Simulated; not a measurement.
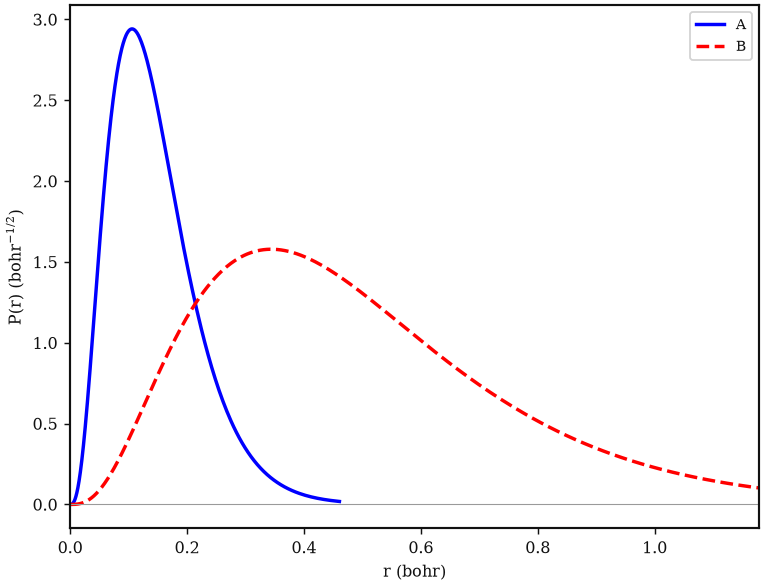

Two nuclei with the same 22 electrons, [Ar] 3d4 (high spin), were computed: Pu⁷²⁺; Sr¹⁶⁺. Level of theory: scalar-relativistic Kohn-Sham, SCAN, spin-polarised, spherical densities, finite nucleus. Computed with the in-house radial solver.

The plot shows P(r) = r R(r) of the 3d up orbital in both runs (large components where relativistic).

Question: Assign A and B.

Answer: A is Pu⁷²⁺ (⟨r⟩ = 0.126 bohr, eigenvalue −8946 eV); B is Sr¹⁶⁺ (⟨r⟩ = 0.421 bohr, eigenvalue −590.4 eV). The larger nuclear charge pulls the orbital in.

Of two timed runs behind this, the shorter needed 0.16 s of wall time and the longer 0.17 s, on one thread (processor not recorded).
